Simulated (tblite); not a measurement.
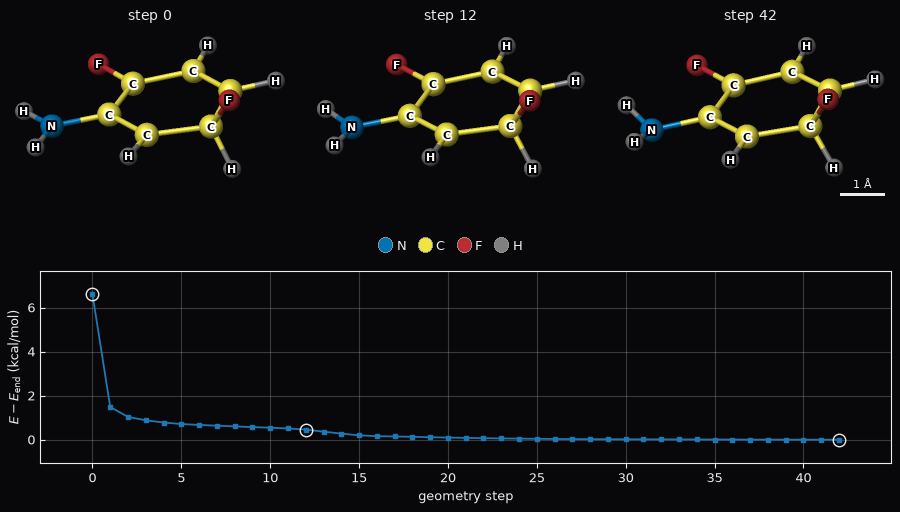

Frames of a relaxation of C₆H₆F₂N (multiplicity 2), marked on the history of the run. The picture is a ball-and-stick view, seen from a free direction.

The calculation used tblite, GFN2-xTB geometry optimisation, gas phase. 

Question: What happens along the run?

Answer: The atom that moves furthest after the best rigid fit is an H atom (0.16 Å). By element the largest moves are H 0.16 Å, N 0.12 Å, C 0.08 Å, F 0.05 Å. Some distances before and after: C–C 1.451 → 1.369 Å, C–C 1.355 → 1.417 Å, C–F 1.365 → 1.415 Å, C–C 1.432 → 1.395 Å. Bond angles that change, for instance: N–C–C 117.2° → 122.6°, C–N–H 121.9° → 116.7°, N–C–C 124.3° → 119.4°. Over 42 geometry steps the energy falls by 6.61 kcal/mol. Cost: 0.21 s on 1 thread of Arm Neoverse V2, with other jobs on the host. From step 0 to 12: C and H atoms move most (0.06 Å), energy −6.16 kcal/mol. From step 12 to 42: an H atom moves most (0.11 Å), energy −0.46 kcal/mol.
